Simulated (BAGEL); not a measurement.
# C3H2F4 (SMILES F/C=C/C(F)(F)F), step by step

We compute a single-point energy (HF/def2-SVP), then a single-point energy (NEVPT2(2,2)/def2-SVP) of C3H2F4. 

Program for the calculation: BAGEL 1.2.2.

2 further runs of the same task are left out: 2 set aside as unsound or not needed.

## (1) The molecule

C3H2F4 has 9 atoms, charge 0, and is taken as a singlet. SMILES: `F/C=C/C(F)(F)F`. The C4–F7 distance was set to 2.142 Å, away from the relaxed value. At this shape a bond of the SMILES string is far longer than usual.

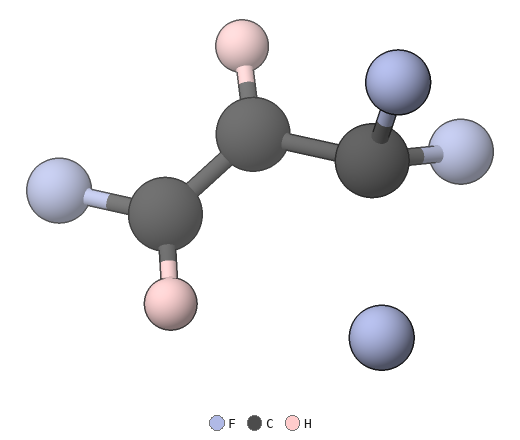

The structure, seen from a chosen angle (fluorine light blue, carbon dark grey, hydrogen pink).

## (2) A single-point energy at HF/def2-SVP (density fitting with svp-jkfit) (run 1)

Input file input.json:

```json
{ "bagel" : [

{
  "title" : "molecule",
  "basis" : "svp",
  "df_basis" : "svp-jkfit",
  "angstrom" : false,
  "geometry" : [
    { "atom" : "F", "xyz" : [  0.16308714, -3.57083026,  3.81954846 ] },
    { "atom" : "C", "xyz" : [  0.09171219, -1.86618392,  1.98572043 ] },
    { "atom" : "C", "xyz" : [ -1.41606249,  0.11426796,  2.10458421 ] },
    { "atom" : "C", "xyz" : [ -1.49853014,  2.02608498,  0.05147236 ] },
    { "atom" : "F", "xyz" : [ -3.82344129,  2.21004982, -0.93959451 ] },
    { "atom" : "F", "xyz" : [ -0.89415793,  4.32986900,  0.91662677 ] },
    { "atom" : "F", "xyz" : [  1.04123909,  1.17323646, -2.98255474 ] },
    { "atom" : "H", "xyz" : [  1.37260635, -2.28821645,  0.44549915 ] },
    { "atom" : "H", "xyz" : [ -2.65568504,  0.43023017,  3.70062799 ] }
  ]
},
{
  "title" : "hf"
},
{
  "title" : "print",
  "file" : "orbitals.molden",
  "orbitals" : true
}

]}
```

Launch:

```bash
$ BAGEL_NUM_THREADS=1 BAGEL input.json > input.out
```

The log of the run:

```text
* using 1 threads per process

  ===============================================================
  ===============================================================

  *** Geometry ***

  { "atom" : "F", "xyz" : [      0.163087,     -3.570830,      3.819548 ] },
  { "atom" : "C", "xyz" : [      0.091712,     -1.866184,      1.985720 ] },
  { "atom" : "C", "xyz" : [     -1.416062,      0.114268,      2.104584 ] },
  { "atom" : "C", "xyz" : [     -1.498530,      2.026085,      0.051472 ] },
  { "atom" : "F", "xyz" : [     -3.823441,      2.210050,     -0.939595 ] },
  { "atom" : "F", "xyz" : [     -0.894158,      4.329869,      0.916627 ] },
  { "atom" : "F", "xyz" : [      1.041239,      1.173236,     -2.982555 ] },
  { "atom" : "H", "xyz" : [      1.372606,     -2.288216,      0.445499 ] },
  { "atom" : "H", "xyz" : [     -2.655685,      0.430230,      3.700628 ] },

  Number of auxiliary basis functions:      569

  Since a DF basis is specified, we compute 2- and 3-index integrals:
    o Being stored without compression. Storage requirement is 0.053 GB

  Number of basis functions:      108
  Number of electrons      :       56

    * METHOD: MOLECULE                             0.87

  *** RHF ***

  === Nuclear Repulsion ===
   296.5390896998

      * DIIS with orbital gradients will be used.

  === RHF iteration (svp) ===
      0       -511.47882783          0.02110276           0.22
      1       -511.55748984          0.02071225           0.20
      2       -511.92028605          0.00285797           0.21
      3       -511.92828946          0.00118991           0.20
      4       -511.92999853          0.00024530           0.20
      5       -511.93012476          0.00009806           0.22
      6       -511.93014708          0.00004188           0.27
      7       -511.93015232          0.00001717           0.26
      8       -511.93015297          0.00000687           0.26
      9       -511.93015305          0.00000396           0.22
     10       -511.93015309          0.00000165           0.23
     11       -511.93015309          0.00000055           0.23
     12       -511.93015309          0.00000028           0.23
     13       -511.93015309          0.00000015           0.22
     14       -511.93015309          0.00000006           0.22
     15       -511.93015309          0.00000003           0.29
     16       -511.93015309          0.00000002           0.31
     17       -511.93015309          0.00000001           0.32
    * SCF iteration converged.

    * Permanent dipole moment:
           (    0.687355,     0.273855,    -1.397286) a.u.

    * METHOD: HF                                   4.73

    * METHOD: PRINT                                0.07

  ===============================================================
```

Run time: 6 s. Hardware: 1 thread of Intel Xeon Platinum 8259CL at 2.50GHz (Skylake/Cascade Lake), shared host; peak memory 0.19 GiB.

## (3) A single-point energy at NEVPT2(2,2)/def2-SVP (density fitting with svp-jkfit) (run 2)

Input file job.json:

```json
{ "bagel": [

{
  "title": "molecule",
  "basis": "svp",
  "df_basis": "svp-jkfit",
  "angstrom": false,
  "geometry": [
    { "atom": "F", "xyz": [     0.16308714,    -3.57083026,     3.81954846 ] },
    { "atom": "C", "xyz": [     0.09171219,    -1.86618392,     1.98572043 ] },
    { "atom": "C", "xyz": [    -1.41606249,     0.11426796,     2.10458421 ] },
    { "atom": "C", "xyz": [    -1.49853014,     2.02608498,     0.05147236 ] },
    { "atom": "F", "xyz": [    -3.82344129,     2.21004982,    -0.93959451 ] },
    { "atom": "F", "xyz": [    -0.89415793,     4.32986900,     0.91662677 ] },
    { "atom": "F", "xyz": [     1.04123909,     1.17323646,    -2.98255474 ] },
    { "atom": "H", "xyz": [     1.37260635,    -2.28821645,     0.44549915 ] },
    { "atom": "H", "xyz": [    -2.65568504,     0.43023017,     3.70062799 ] }
  ]
},

{ "title": "hf" },

{ "title": "casscf", "nstate": 1, "nact": 2, "nclosed": 27, "active": [27, 29], "maxiter": 200, "natocc": true },

{ "title": "nevpt2", "nstate": 1, "nact": 2, "nclosed": 27, "active": [27, 29], "maxiter": 200, "natocc": true, "ncore": 7 },

{ "title": "print", "file": "orbitals.molden", "orbitals": true }

]}
```

Launch:

```bash
$ BAGEL_NUM_THREADS=1 BAGEL job.json > job.out
```

The log of the run:

```text
* using 1 threads per process

  ===============================================================
  ===============================================================

  *** Geometry ***

  { "atom" : "F", "xyz" : [      0.163087,     -3.570830,      3.819548 ] },
  { "atom" : "C", "xyz" : [      0.091712,     -1.866184,      1.985720 ] },
  { "atom" : "C", "xyz" : [     -1.416062,      0.114268,      2.104584 ] },
  { "atom" : "C", "xyz" : [     -1.498530,      2.026085,      0.051472 ] },
  { "atom" : "F", "xyz" : [     -3.823441,      2.210050,     -0.939595 ] },
  { "atom" : "F", "xyz" : [     -0.894158,      4.329869,      0.916627 ] },
  { "atom" : "F", "xyz" : [      1.041239,      1.173236,     -2.982555 ] },
  { "atom" : "H", "xyz" : [      1.372606,     -2.288216,      0.445499 ] },
  { "atom" : "H", "xyz" : [     -2.655685,      0.430230,      3.700628 ] },

  Number of auxiliary basis functions:      569

  Since a DF basis is specified, we compute 2- and 3-index integrals:
    o Being stored without compression. Storage requirement is 0.053 GB

  Number of basis functions:      108
  Number of electrons      :       56

    * METHOD: MOLECULE                             1.13

  *** RHF ***

  === Nuclear Repulsion ===
   296.5390896998

      * DIIS with orbital gradients will be used.

  === RHF iteration (svp) ===
      0       -511.47882783          0.02110276           0.29
      1       -511.55748984          0.02071225           0.31
      2       -511.92028605          0.00285797           0.30
      3       -511.92828946          0.00118991           0.30
      4       -511.92999853          0.00024530           0.27
      5       -511.93012476          0.00009806           0.28
      6       -511.93014708          0.00004188           0.29
      7       -511.93015232          0.00001717           0.33
      8       -511.93015297          0.00000687           0.32
      9       -511.93015305          0.00000396           0.31
     10       -511.93015309          0.00000165           0.31
     11       -511.93015309          0.00000055           0.30
     12       -511.93015309          0.00000028           0.31
     13       -511.93015309          0.00000015           0.30
     14       -511.93015309          0.00000006           0.30
     15       -511.93015309          0.00000003           0.28
     16       -511.93015309          0.00000002           0.20
     17       -511.93015309          0.00000001           0.17
    * SCF iteration converged.

    * Permanent dipole moment:
           (    0.687355,     0.273855,    -1.397286) a.u.

    * METHOD: HF                                   5.65

  ---------------------------
      CASSCF calculation
  ---------------------------

    ==== Active orbitals : =====
         Orbital 27
         Orbital 29
    ============================

    * nstate   :      1
    * nclosed  :     27
    * nact     :      2
    * nvirt    :     79
  === CASSCF iteration (svp) ===

    * Using the second-order algorithm

      0  0      -511.95893359     6.60e-03      0.04

      1  0      -511.98769663     2.26e-03      1.20

      2  0      -511.99289186     1.89e-03      1.29

      3  0      -511.99421558     1.13e-03      1.53

      4  0      -511.99460242     5.93e-04      1.50

      5  0      -511.99470615     3.00e-04      1.78

      6  0      -511.99473252     1.50e-04      2.12

      7  0      -511.99473904     7.39e-05      1.62

      8  0      -511.99474063     3.64e-05      1.58

      9  0      -511.99474102     1.79e-05      1.66

     10  0      -511.99474111     8.79e-06      1.57

     11  0      -511.99474113     4.31e-06      1.68

     12  0      -511.99474114     2.12e-06      1.33

     13  0      -511.99474114     1.04e-06      1.29

     14  0      -511.99474114     5.09e-07      1.76

     15  0      -511.99474114     2.50e-07      1.67

     16  0      -511.99474114     1.23e-07      1.32

     17  0      -511.99474114     6.02e-08      1.31

     18  0      -511.99474114     2.95e-08      1.28

     19  0      -511.99474114     1.45e-08      1.34

     20  0      -511.99474114     7.11e-09      1.17

    * Second-order optimization converged. *

     guess   0:   closed 1.                   open ..

  === FCI iteration ===

      0  0      -511.90767735     1.24e-01      0.00
      1  0      -511.98026129     4.00e-02      0.00
      2  0 *    -511.99474114     4.96e-16      0.00

     * ci vector, state   0, <S^2> = 0.0000
       2.     0.9395932198
       .2    -0.3422931218

    * METHOD: CASSCF                              30.52

    * freezing 7 orbitals

  === DF-NEVPT2 calculation ===

    * 3-index integral transformation done
    * assembly done

      NEVPT2 correlation energy:   -1.0806165808      1.01

          (+0)     -0.9485734290
          (+0)'    -0.0365518358
          (+1)     -0.0353796971
          (+1)'    -0.0000000000
          (+2)     -0.0010970024
          (-1)     -0.0567772165
          (-1)'     0.0000000000
          (-2)     -0.0022374000

      NEVPT2 total energy:       -513.0753577208

    * METHOD: NEVPT2                               1.53

    * METHOD: PRINT                                0.04

  ===============================================================
```

Run time: 39 s. Hardware: 1 thread of Intel Xeon Platinum 8259CL at 2.50GHz (Skylake/Cascade Lake), shared host; peak memory 0.19 GiB.

## (4) What came out

```
                                 quantity          value
         run 1, HF/def2-SVP: total energy  -511.93015 Eh
        run 1, HF/def2-SVP: dipole moment         4.02 D
          run 1, HF/def2-SVP: HOMO energy      -12.33 eV
          run 1, HF/def2-SVP: LUMO energy        0.25 eV
        run 1, HF/def2-SVP: HOMO–LUMO gap       12.58 eV
run 2, NEVPT2(2,2)/def2-SVP: total energy  -513.07536 Eh
```
